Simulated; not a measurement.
# Sn: one candidate structure, part 2 of 2

Where does Sn go from the start given, dhcp type (P6_3/mmc, No. 194)?

DFT r2SCAN, scalar-relativistic, plane waves, PAW.

## Step 4: Full relaxation

input.yaml reads:

```yaml
crystal:
  lattice:
    - [3.4394975165, 0.0, 0.0]
    - [-1.7197487582, 2.9786922255, 0.0]
    - [0.0, 0.0, 10.6022485259]
  atoms:
    - { symbol: Sn, position: [0.0, 0.0, 0.0] }
    - { symbol: Sn, position: [0.0, 0.0, 0.5] }
    - { symbol: Sn, position: [0.3333333333, 0.6666666667, 0.75] }
    - { symbol: Sn, position: [0.6666666667, 0.3333333333, 0.25] }
basis:
  ecutwfc: 500
kpoints:
  mp_grid: { grid: [15, 15, 6] }
hamiltonian:
  xc: r2scan
scf:
  occupations: { method: gaussian, width: 0.1 }
output:
  forces: true
  stress: true
  eigenvalues: true
relax:
  adjacent_minimum: "off"
  f_tol: 0.01
  max_steps: 80
  cell: { stress_tol: 0.05 }
```

What it wrote:

```text
Warning: RAYON_NUM_THREADS=1 ignored (pool sized by the plan → 1); use --threads N
Engine: dft, aarch64-unknown-linux-gnu
Pseudopotentials: kind: paw
Pseudopotential: Sn, paw, valence charge 14, recommended cutoff 500 eV (meta_gga), Sn.paw
Functional definition: r2SCAN
  parameter k0 = 0.174
  parameter k1 = 0.065
  parameter a1 = 4.9479
  exchange = r2scan_x(k0 = k0, k1 = k1, a1 = a1)
  correlation = r2scan_c
Crystal: 4 atoms, lattice volume = 108.622 Å³
Basis set: ecut = 500 eV, 2763 PW (Γ), exchange–correlation on 108×108×320 points (64 copies of the dense FFT grid, shifted against one another)
Bands: 34, of which v1, the nominal top of the filled ones, is band 28 counted from 1 (27 counted from 0)
Symmetry: 24 space group operations
Space group: P63/mmc (ITA 194), of the structure as read, at distance tolerance 4.8e-5 Å
k-points: 108 of 1350
Non-local potential: Sn, projectors of the file, l = 0: 2, l = 1: 2, l = 2: 2, l = 3: 2
PAW form: soft (Blöchl's): semilocal exchange-correlation on the pseudo side does not see the compensation charge
PAW frozen core: Sn, regenerated for the run's functional (the file was generated under x = pbe(κ = 0.804, μ = 0.2195149727645171), c = pbe(β = 0.06672455060314922))
PAW one-centre angular grid: Sn, 590 points (default); XC on 249 of its mesh's 2787 points in the sphere
Initial density: superposition of atomic densities (neutral atoms: chi_scale 0, normalization atom), corrected by the library's trained network
Initial wavefunctions: pseudopotential atomic-orbital guess
Functional: x = r2scan, c = r2scan; τ floored in thin density (d = 2e-4 eV/Å³)
SCF iter   1: F=—  HF=-24153.526915 eV  |F-HF|=—  |Δ(HF+E_count)|=         —  Δρ=5.00e-3  dr2=1.28e-2  dr2_τ=8.21e-4  ethr=1.77e-3  ⟨swp⟩=7.0  Hψ=16205  notcnv=0
preconditioner: auto → Kerker (q_TF=auto, 2.443 Å⁻¹)  [metal: Δε(μ)=0.023 eV  Ē_g=20.047 eV  σ=0.100 eV  W_gap=0.13  n_scr=38 (ndim 8)  ℏωp=26.7 eV  f_vac=0.000  D(μ)=2.06/eV (n_scr^D=6)]
SCF iter   2: F=—  HF=-24153.548265 eV  |F-HF|=—  |Δ(HF+E_count)|=   2.14e-2  Δρ=2.24e-3  dr2=2.95e-3  dr2_τ=8.37e-5  ethr=2.28e-5  ⟨swp⟩=2.0  Hψ=7582  notcnv=0  defer=126
SCF iter   3: F=—  HF=-24153.549842 eV  |F-HF|=—  |Δ(HF+E_count)|=   1.58e-3  Δρ=8.11e-4  dr2=5.77e-4  dr2_τ=1.04e-5  ethr=5.26e-6  ⟨swp⟩=2.0  Hψ=4392  notcnv=0  defer=126
SCF iter   4: F=—  HF=-24153.550313 eV  |F-HF|=—  |Δ(HF+E_count)|=   4.71e-4  Δρ=2.32e-4  dr2=7.04e-5  dr2_τ=3.24e-7  ethr=1.03e-6  ⟨swp⟩=2.9  Hψ=6714  notcnv=0  defer=126
SCF iter   5: F=—  HF=-24153.550398 eV  |F-HF|=—  |Δ(HF+E_count)|=   8.54e-5  Δρ=5.27e-5  dr2=3.93e-6  dr2_τ=3.74e-8  ethr=1.26e-7  ⟨swp⟩=2.0  Hψ=4398  notcnv=0  defer=126
SCF iter   6: F=—  HF=-24153.550403 eV  |F-HF|=—  |Δ(HF+E_count)|=   4.73e-6  Δρ=1.36e-5  dr2=2.99e-7  dr2_τ=4.06e-9  ethr=7.01e-9  ⟨swp⟩=2.5  Hψ=6396  notcnv=0  defer=126
SCF iter   7: F=-24153.550403 eV  HF=-24153.550403 eV  |F-HF|=9.90e-10  |Δ(HF+E_count)|=   1.34e-7  Δρ=4.32e-6  dr2=2.27e-8  dr2_τ=2.69e-10  ethr=1.79e-10  ⟨swp⟩=8.7  Hψ=16135  notcnv=0
SCF 1 converged in 7 iterations: F = -24153.550403 eV  dr2 = 2.27e-8
relax step   1: F+E_penalty+E_count = -24153.55040318 eV  Δ(F+E_penalty+E_count) = +0.000e0 eV  max|allowed force component| = 3.701e-17 eV/Å  Δτ_max = 0.0000 Å  P = +0.215 GPa  Ω = 108.622 Å³  (7 SCF iters, dr2 threshold 1.00e-7 eV, accepted)
Crystal: 4 atoms, lattice volume = 109.152 Å³
Basis set: ecut = 500 eV, 2799 PW (Γ), exchange–correlation on 108×108×320 points (64 copies of the dense FFT grid, shifted against one another)
Initial density: handed on by an earlier stage of this run
Initial wavefunctions: those handed on with the density
iter 1 solved again at ethr=4.71e-6 eV; its pass at ethr=3.10e-3 eV (dr2=2.64e-3 eV) is discarded
SCF iter   1: F=—  HF=-24153.555613 eV  |F-HF|=—  |Δ(HF+E_count)|=         —  Δρ=1.29e-3  dr2=3.03e-3  dr2_τ=7.40e-3  ethr=4.71e-6  ⟨swp⟩=2.0  Hψ=22128  notcnv=0
preconditioner: auto → Kerker (q_TF=auto, 2.441 Å⁻¹)  [metal: Δε(μ)=0.054 eV  Ē_g=19.992 eV  σ=0.100 eV  W_gap=0.29  n_scr=38 (ndim 8)  ℏωp=26.6 eV  f_vac=0.000  D(μ)=1.52/eV (n_scr^D=4)]
SCF iter   2: F=—  HF=-24153.576874 eV  |F-HF|=—  |Δ(HF+E_count)|=   2.13e-2  Δρ=5.18e-4  dr2=3.98e-4  dr2_τ=4.17e-6  ethr=4.71e-6  ⟨swp⟩=2.9  Hψ=7543  notcnv=0
SCF iter   3: F=—  HF=-24153.577022 eV  |F-HF|=—  |Δ(HF+E_count)|=   1.48e-4  Δρ=2.91e-4  dr2=1.44e-4  dr2_τ=1.12e-6  ethr=7.11e-7  ⟨swp⟩=2.0  Hψ=4144  notcnv=0
SCF iter   4: F=—  HF=-24153.577062 eV  |F-HF|=—  |Δ(HF+E_count)|=   3.96e-5  Δρ=7.78e-5  dr2=8.26e-6  dr2_τ=4.68e-8  ethr=2.57e-7  ⟨swp⟩=2.0  Hψ=4528  notcnv=0
SCF iter   5: F=—  HF=-24153.577064 eV  |F-HF|=—  |Δ(HF+E_count)|=   2.59e-6  Δρ=3.62e-5  dr2=2.25e-6  dr2_τ=9.64e-9  ethr=1.47e-8  ⟨swp⟩=2.0  Hψ=4525  notcnv=0
SCF iter   6: F=—  HF=-24153.577064 eV  |F-HF|=—  |Δ(HF+E_count)|=   1.61e-7  Δρ=1.97e-5  dr2=6.61e-7  dr2_τ=2.97e-9  ethr=4.02e-9  ⟨swp⟩=1.4  Hψ=3880  notcnv=0
SCF iter   7: F=-24153.577064 eV  HF=-24153.577064 eV  |F-HF|=1.82e-8  |Δ(HF+E_count)|=  6.29e-10  Δρ=8.85e-6  dr2=1.29e-7  dr2_τ=6.33e-10  ethr=7.14e-10  ⟨swp⟩=5.2  Hψ=12611  notcnv=0
SCF 2 converged in 7 iterations: F = -24153.577064 eV  dr2 = 1.29e-7
relax step   2: F+E_penalty+E_count = -24153.57706446 eV  Δ(F+E_penalty+E_count) = -2.666e-2 eV  max|allowed force component| = 2.544e-17 eV/Å  Δτ_max = 0.0000 Å  P = -0.209 GPa  Ω = 109.152 Å³  energy of the carried Pulay correction = -1.396e-5 eV  (7 SCF iters, dr2 threshold 4.00e-7 eV, accepted)
Crystal: 4 atoms, lattice volume = 107.395 Å³
Basis set: ecut = 500 eV, 2729 PW (Γ), exchange–correlation on 108×108×320 points (64 copies of the dense FFT grid, shifted against one another)
iter 1 solved again at ethr=1.87e-6 eV; its pass at ethr=3.10e-3 eV (dr2=1.05e-3 eV) is discarded
SCF iter   1: F=—  HF=-24153.561469 eV  |F-HF|=—  |Δ(HF+E_count)|=         —  Δρ=7.96e-4  dr2=1.20e-3  dr2_τ=6.60e-3  ethr=1.87e-6  ⟨swp⟩=2.2  Hψ=22897  notcnv=0
preconditioner: auto → Kerker (q_TF=auto, 2.448 Å⁻¹)  [metal: Δε(μ)=0.022 eV  Ē_g=20.072 eV  σ=0.100 eV  W_gap=0.12  n_scr=38 (ndim 8)  ℏωp=26.8 eV  f_vac=0.000  D(μ)=1.82/eV (n_scr^D=6)]
SCF iter   2: F=—  HF=-24153.582628 eV  |F-HF|=—  |Δ(HF+E_count)|=   2.12e-2  Δρ=3.78e-4  dr2=2.17e-4  dr2_τ=1.90e-6  ethr=1.87e-6  ⟨swp⟩=2.4  Hψ=6817  notcnv=0
SCF iter   3: F=—  HF=-24153.582714 eV  |F-HF|=—  |Δ(HF+E_count)|=   8.59e-5  Δρ=2.00e-4  dr2=6.77e-5  dr2_τ=8.38e-7  ethr=3.87e-7  ⟨swp⟩=2.0  Hψ=4456  notcnv=0
SCF iter   4: F=—  HF=-24153.582737 eV  |F-HF|=—  |Δ(HF+E_count)|=   2.34e-5  Δρ=6.50e-5  dr2=5.96e-6  dr2_τ=6.78e-8  ethr=1.21e-7  ⟨swp⟩=2.0  Hψ=4534  notcnv=0
SCF iter   5: F=—  HF=-24153.582739 eV  |F-HF|=—  |Δ(HF+E_count)|=   1.62e-6  Δρ=3.59e-5  dr2=1.94e-6  dr2_τ=1.30e-8  ethr=1.06e-8  ⟨swp⟩=2.0  Hψ=4262  notcnv=0
SCF iter   6: F=—  HF=-24153.582739 eV  |F-HF|=—  |Δ(HF+E_count)|=   3.81e-7  Δρ=1.63e-5  dr2=4.31e-7  dr2_τ=2.84e-9  ethr=3.47e-9  ⟨swp⟩=2.0  Hψ=4318  notcnv=0
SCF iter   7: F=-24153.582739 eV  HF=-24153.582739 eV  |F-HF|=2.33e-9  |Δ(HF+E_count)|=   1.22e-8  Δρ=6.26e-6  dr2=6.21e-8  dr2_τ=5.00e-10  ethr=7.14e-10  ⟨swp⟩=4.9  Hψ=12127  notcnv=0
SCF 3 converged in 7 iterations: F = -24153.582739 eV  dr2 = 6.21e-8
relax step   3: F+E_penalty+E_count = -24153.58273931 eV  Δ(F+E_penalty+E_count) = -5.675e-3 eV  max|allowed force component| = 7.170e-17 eV/Å  Δτ_max = 0.0000 Å  P = +0.636 GPa  Ω = 107.395 Å³  energy of the carried Pulay correction = +4.113e-5 eV  (7 SCF iters, dr2 threshold 4.00e-7 eV, accepted)
Crystal: 4 atoms, lattice volume = 108.522 Å³
iter 1 solved again at ethr=1.03e-6 eV; its pass at ethr=3.10e-3 eV (dr2=5.79e-4 eV) is discarded
SCF iter   1: F=—  HF=-24153.577470 eV  |F-HF|=—  |Δ(HF+E_count)|=         —  Δρ=5.81e-4  dr2=6.33e-4  dr2_τ=2.40e-3  ethr=1.03e-6  ⟨swp⟩=2.4  Hψ=21970  notcnv=0
preconditioner: auto → Kerker (q_TF=auto, 2.443 Å⁻¹)  [metal: Δε(μ)=0.050 eV  Ē_g=20.045 eV  σ=0.100 eV  W_gap=0.27  n_scr=38 (ndim 8)  ℏωp=26.7 eV  f_vac=0.000  D(μ)=1.96/eV (n_scr^D=6)]
SCF iter   2: F=—  HF=-24153.586368 eV  |F-HF|=—  |Δ(HF+E_count)|=   8.90e-3  Δρ=2.18e-4  dr2=6.84e-5  dr2_τ=9.41e-7  ethr=1.03e-6  ⟨swp⟩=2.2  Hψ=6751  notcnv=0
SCF iter   3: F=—  HF=-24153.586395 eV  |F-HF|=—  |Δ(HF+E_count)|=   2.68e-5  Δρ=1.25e-4  dr2=2.56e-5  dr2_τ=2.58e-7  ethr=1.22e-7  ⟨swp⟩=2.0  Hψ=4466  notcnv=0
SCF iter   4: F=—  HF=-24153.586401 eV  |F-HF|=—  |Δ(HF+E_count)|=   6.49e-6  Δρ=3.75e-5  dr2=2.30e-6  dr2_τ=1.35e-8  ethr=4.58e-8  ⟨swp⟩=2.0  Hψ=4534  notcnv=0
SCF iter   5: F=—  HF=-24153.586402 eV  |F-HF|=—  |Δ(HF+E_count)|=   4.63e-7  Δρ=1.94e-5  dr2=6.52e-7  dr2_τ=2.68e-9  ethr=7.14e-10  ⟨swp⟩=7.1  Hψ=14854  notcnv=0
SCF iter   6: F=-24153.586402 eV  HF=-24153.586402 eV  |F-HF|=1.67e-8  |Δ(HF+E_count)|=   6.54e-8  Δρ=1.06e-5  dr2=1.98e-7  dr2_τ=8.06e-10  ethr=7.14e-10  ⟨swp⟩=4.1  Hψ=11077  notcnv=0
SCF 4 converged in 6 iterations: F = -24153.586402 eV  dr2 = 1.98e-7
relax step   4: F+E_penalty+E_count = -24153.58640173 eV  Δ(F+E_penalty+E_count) = -3.662e-3 eV  max|allowed force component| = 2.544e-17 eV/Å  Δτ_max = 0.0000 Å  P = +0.104 GPa  Ω = 108.522 Å³  energy of the carried Pulay correction = +7.700e-6 eV  (6 SCF iters, dr2 threshold 4.00e-7 eV, accepted)
Crystal: 4 atoms, lattice volume = 108.752 Å³
Basis set: ecut = 500 eV, 2741 PW (Γ), exchange–correlation on 108×108×320 points (64 copies of the dense FFT grid, shifted against one another)
iter 1 solved again at ethr=1.88e-8 eV; its pass at ethr=3.10e-3 eV (dr2=1.05e-5 eV) is discarded
SCF iter   1: F=—  HF=-24153.586168 eV  |F-HF|=—  |Δ(HF+E_count)|=         —  Δρ=9.50e-5  dr2=1.68e-5  dr2_τ=9.68e-5  ethr=1.88e-8  ⟨swp⟩=3.1  Hψ=20850  notcnv=0
preconditioner: auto → Kerker (q_TF=auto, 2.443 Å⁻¹)  [metal: Δε(μ)=0.016 eV  Ē_g=20.034 eV  σ=0.100 eV  W_gap=0.09  n_scr=38 (ndim 8)  ℏωp=26.6 eV  f_vac=0.000  D(μ)=1.92/eV (n_scr^D=6)]
SCF iter   2: F=—  HF=-24153.586516 eV  |F-HF|=—  |Δ(HF+E_count)|=   3.48e-4  Δρ=4.08e-5  dr2=2.19e-6  dr2_τ=2.94e-8  ethr=1.88e-8  ⟨swp⟩=3.0  Hψ=7036  notcnv=0
SCF iter   3: F=—  HF=-24153.586517 eV  |F-HF|=—  |Δ(HF+E_count)|=   1.17e-6  Δρ=2.27e-5  dr2=7.83e-7  dr2_τ=9.74e-9  ethr=3.92e-9  ⟨swp⟩=2.0  Hψ=4383  notcnv=0
SCF iter   4: F=—  HF=-24153.586518 eV  |F-HF|=—  |Δ(HF+E_count)|=   3.60e-7  Δρ=6.42e-6  dr2=6.09e-8  dr2_τ=5.57e-10  ethr=1.40e-9  ⟨swp⟩=2.0  Hψ=4536  notcnv=0
SCF iter   5: F=-24153.586518 eV  HF=-24153.586518 eV  |F-HF|=3.60e-10  |Δ(HF+E_count)|=   1.95e-8  Δρ=3.35e-6  dr2=1.86e-8  dr2_τ=9.77e-11  ethr=8.44e-11  ⟨swp⟩=5.7  Hψ=13144  notcnv=0
SCF 5 converged in 5 iterations: F = -24153.586518 eV  dr2 = 1.86e-8
relax step   5: F+E_penalty+E_count = -24153.58651756 eV  Δ(F+E_penalty+E_count) = -1.158e-4 eV  max|allowed force component| = 5.551e-17 eV/Å  Δτ_max = 0.0000 Å  P = -0.015 GPa  Ω = 108.752 Å³  energy of the carried Pulay correction = +5.347e-7 eV  (5 SCF iters, dr2 threshold 4.73e-8 eV, accepted)
Basis set: ecut = 500 eV, 2741 PW (Γ), exchange–correlation on 100×100×360 points (64 copies of the dense FFT grid, shifted against one another)
Initial wavefunctions: pseudopotential atomic-orbital guess (no wavefunctions were taken with the density)
iter 1 solved again at ethr=2.82e-7 eV; its pass at ethr=3.10e-3 eV (dr2=1.58e-4 eV) is discarded
SCF iter   1: F=—  HF=-24153.586642 eV  |F-HF|=—  |Δ(HF+E_count)|=         —  Δρ=1.83e-5  dr2=6.71e-8  dr2_τ=4.03e-7  ethr=2.82e-7  ⟨swp⟩=3.0  Hψ=24419  notcnv=0
eigensolver tolerance schedule: the retry pair's looser diagonalisation over-reported the residual by 2355.88 of it (diagonalisation noise at 0.27 of the residual, at the tolerance the schedule requests for it); recorded, not acted on — ethr = c·dr2/N_el stays at c = 1.0e-1
preconditioner: auto → Kerker (q_TF=auto, 2.443 Å⁻¹)  [metal: Δε(μ)=0.015 eV  Ē_g=20.034 eV  σ=0.100 eV  W_gap=0.08  n_scr=38 (ndim 8)  ℏωp=26.6 eV  f_vac=0.000  D(μ)=1.91/eV (n_scr^D=6)]
SCF iter   2: F=—  HF=-24153.586643 eV  |F-HF|=—  |Δ(HF+E_count)|=   1.03e-6  Δρ=9.57e-6  dr2=2.29e-8  dr2_τ=4.80e-9  ethr=1.20e-10  ⟨swp⟩=3.2  Hψ=8371  notcnv=0
SCF iter   3: F=—  HF=-24153.586644 eV  |F-HF|=—  |Δ(HF+E_count)|=   1.27e-7  Δρ=2.09e-6  dr2=2.61e-9  dr2_τ=3.32e-10  ethr=4.08e-11  ⟨swp⟩=2.6  Hψ=6570  notcnv=0
SCF iter   4: F=—  HF=-24153.586644 eV  |F-HF|=—  |Δ(HF+E_count)|=   5.64e-9  Δρ=5.33e-7  dr2=3.03e-10  dr2_τ=8.48e-12  ethr=4.67e-12  ⟨swp⟩=2.4  Hψ=6570  notcnv=0
SCF iter   5: F=-24153.586644 eV  HF=-24153.586644 eV  |F-HF|=3.64e-12  |Δ(HF+E_count)|=  3.60e-10  Δρ=8.00e-8  dr2=3.96e-12  dr2_τ=1.29e-12  ethr=1.00e-12  ⟨swp⟩=3.8  Hψ=14743  notcnv=0
SCF 6 converged in 5 iterations: F = -24153.586644 eV  dr2 = 3.96e-12
relax step   6: F+E_penalty+E_count = -24153.58664353 eV  Δ(F+E_penalty+E_count) = -1.260e-4 eV  max|allowed force component| = 5.320e-17 eV/Å  Δτ_max = 0.0000 Å  P = -0.013 GPa  Ω = 108.752 Å³  stress off target by 2.08e-2 GPa  SCF on the basis re-selected at this cell (its energy is not comparable with the rows above)  (5 SCF iters)
basis re-selected at this cell: Δ(F+E_penalty+E_count) = -1.260e-4 eV, ΔP = +0.002 GPa vs the last step (what re-selecting the basis moved, of the pressure what is left beyond the Pulay correction that the steps carried, after the strain that the cell walked since its last selection, with what the two solves' SCF thresholds leave and, on support functions, any second-order correction that the steps lacked; it is no measure of the basis error at this ecutwfc). The dense FFT grid was sized anew with the basis: this SCF ran on 25×25×90 points, the steps before it on 27×27×80, so part of this shift can come from that change (see relax.cell in the input reference). This SCF's stress stands 2.08e-2 GPa from its target on what of the cell is left free (relax.cell.stress_tol is 5.00e-2 GPa) and its largest allowed force component is 5.32e-17 eV/Å (relax.f_tol is 1.00e-2 eV/Å): within both
SCF converged after 5 iterations
Free energy (F): -24153.586644 eV
Harris-Foulkes:  -24153.586644 eV  (|F-HF|=3.64e-12)
Internal energy: -24153.577070 eV  (E = F + TS)
E sigma→0 (E₀):  -24153.581857 eV
Entropy (-TS):   -0.009574 eV (-2.393 meV/atom)
Fermi energy:    10.873216 eV
--- Per-component energies (eV) ---
  E_band       = -360.438949
  E_kinetic    = 742.463438
  E_local      = -3295.701503  (includes V_loc(G=0)·N_el)
  E_nonlocal   = -132.773315
  E_hartree    = 2081.129826
  E_xc         = -1500.200175
  E_vxc        = -420.165295  (∫ρ·V_xc dr)
  E_paw        = -16629.729555  (= ΣΔE_a)
  E_vpaw       = -1443.668074  (= ΣTr[D̂ρ^β])
  E_aug_tail   = -0.000001  (compensation charges beyond the density's cutoff)
  E_vtau       = 27.146168  (kinetic-family band-sum trace: ∫τ·v_τ [+ j·A + Jᵃ·Aᵃ] dr)
  E_ewald      = -5421.707062
  E_core_change = 2.941279  (= ΣΔE_core)
  E_smearing   = -0.009574  (= −TS)
  E_closure    = 0.000000  (closes the sum)
  Σ components = -24153.586644   (vs F -24153.586644, Δ=0.00e0)
--- Forces (eV/Å), atoms counted from 1 ---
  atom   1  Sn     0.00000000    -0.00000000     0.00000000
  atom   2  Sn     0.00000000     0.00000000    -0.00000000
  atom   3  Sn    -0.00000000     0.00000000     0.00000000
  atom   4  Sn     0.00000000    -0.00000000    -0.00000000
  max |Σ_I F_I| component: 2.78e-17 eV/Å
--- Stress (GPa, compression-positive) ---
       -0.020760      -0.000000       0.000000
       -0.000000      -0.020760      -0.000000
        0.000000      -0.000000       0.002625
  P = ⅓ Tr σ = -0.0130 GPa (-0.130 kbar)
--- Band table (eV; the first three rows and the last of 108) ---
  k-point 0: bands = ["-11.5084", "-11.5065", "-11.4920", "-11.4920", "-11.4839", "-11.4835", "-11.4835", "-11.4820", "-11.4804", "-11.4804", "-11.4633", "-11.4633", "-11.4186", "-11.4186", "-11.3959", "-11.3959", "-11.3628", "-11.3628", "-11.3311", "-11.3311", "-0.8768", "0.4606", "0.4711", "3.6461", "5.9019", "11.7443", "11.7489", "17.0826", "17.0826", "17.8717", "17.8717", "18.0061", "18.0061", "18.8725"]
  k-point 1: bands = ["-11.5082", "-11.5067", "-11.4914", "-11.4914", "-11.4838", "-11.4825", "-11.4825", "-11.4821", "-11.4810", "-11.4810", "-11.4648", "-11.4648", "-11.4174", "-11.4174", "-11.3984", "-11.3984", "-11.3595", "-11.3595", "-11.3327", "-11.3327", "-0.8396", "0.0560", "0.9478", "3.3495", "6.2738", "10.4615", "13.0897", "17.1095", "17.1095", "17.6949", "17.6949", "18.1955", "18.1955", "18.3682"]
  k-point 2: bands = ["-11.5079", "-11.5070", "-11.4895", "-11.4895", "-11.4839", "-11.4839", "-11.4834", "-11.4825", "-11.4787", "-11.4787", "-11.4687", "-11.4687", "-11.4140", "-11.4140", "-11.4035", "-11.4035", "-11.3522", "-11.3522", "-11.3372", "-11.3372", "-0.7277", "-0.2799", "1.4978", "2.7496", "7.0992", "9.2468", "14.4750", "17.1890", "17.1890", "17.2284", "17.4898", "17.4898", "18.4362", "18.4362"]
  k-point 107: bands = ["-11.5222", "-11.5222", "-11.4886", "-11.4886", "-11.4400", "-11.4400", "-11.4302", "-11.4302", "-11.4181", "-11.4181", "-11.4129", "-11.4129", "-11.3868", "-11.3868", "-11.3817", "-11.3817", "-11.3353", "-11.3353", "-11.3315", "-11.3315", "5.1959", "5.1959", "5.2072", "5.2072", "7.5673", "7.5673", "8.7318", "8.7318", "9.5494", "9.5494", "9.5862", "9.5862", "13.9552", "13.9552"]
--- Relaxed structure (5 steps of the walk, 5 accepted, 1 SCFs on fresh bases) ---
  F+E_penalty+E_count = -24153.58664353 eV   max|allowed force component| = 5.320e-17 eV/Å   (the final SCF, on the basis selected at the relaxed cell)
  cell:  # Å, volume = 108.7517 Å³
    - [3.361854115606654, -2.8215931680981177e-11, 0.0]
    - [-1.6809270577788913, 2.911451067946737, 0.0]
    - [0.0, 0.0, 11.110862901609737]
  atoms:
    - { symbol: Sn, position: [2.4706385607723265e-34, -1.778064649173719e-34, -5.6766553448615874e-37] }
    - { symbol: Sn, position: [2.7939230424414957e-34, -1.1314956858259812e-34, 0.5000000000000001] }
    - { symbol: Sn, position: [0.3333333333333333, 0.6666666666666669, 0.75] }
    - { symbol: Sn, position: [0.6666666666666666, 0.3333333333333333, 0.25000000000000006] }
```

Run time: 4.1 min. Hardware: 1 thread of an Arm CPU, shared host; peak memory 0.83 GiB.

Relaxation path:

```csv
step,energy from step 1 (eV/cell),largest force component (eV/Å),pressure (GPa),volume (Å³)
1,0.0000,0.0000,0.21,108.62
2,-0.0267,0.0000,-0.21,109.15
3,-0.0323,0.0000,0.64,107.39
4,-0.0360,0.0000,0.10,108.52
5,-0.0361,0.0000,-0.01,108.75
6,-0.0362,0.0000,-0.01,108.75
```

Step 1 is the start. Step 6 repeats the geometry before it on a plane-wave basis chosen anew for that cell, so its energy need not be comparable with the rows above.

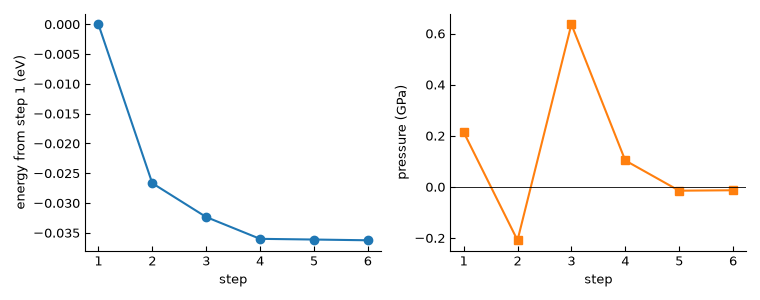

Energy and pressure along the relaxation.

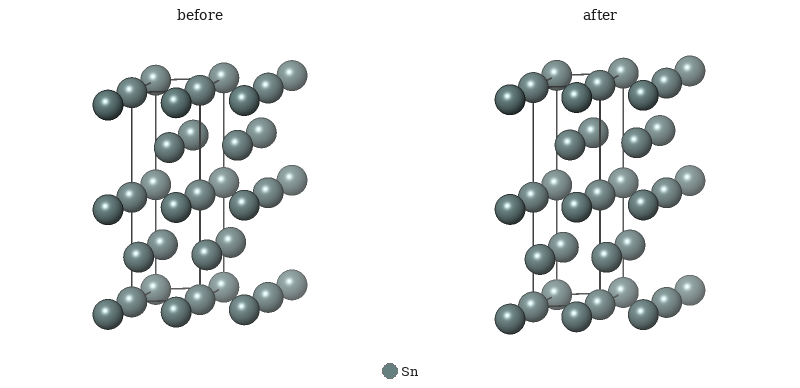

The structure before (left) and after (right) the relaxation, drawn at the same scale.

|  | before | after | change |
| --- | --- | --- | --- |
| a (Å) | 3.439 | 3.362 | -2.3 % |
| b (Å) | 3.439 | 3.362 | -2.3 % |
| c (Å) | 10.602 | 11.111 | +4.8 % |
| volume (Å³/atom) | 27.16 | 27.19 | +0.1 % |
| shortest distance (Å) | 3.312 | 3.362 | +1.5 % |
| space group (0.01 Å) | P6_3/mmc | P6_3/mmc | same |

The run keeps the 24 symmetry operations of the start, so it could not have lowered the symmetry.

## Step 5: Results

The summary covers parts 1 to 2. Changes of volume or cell count from the first structure of part 1.

```
       quantity                                                                        value
           cell  a = 3.362 Å, b = 3.362 Å, c = 11.111 Å, α = 90.00°, β = 90.00°, γ = 120.00°
    space group                                                           P6_3/mmc (No. 194)
         volume                                                                27.19 Å³/atom
gap on the mesh                                                                 none (metal)
```

What this shows: The space group stayed P6_3/mmc, and from the first guess the volume went from 37.93 to 27.19 Å³/atom.
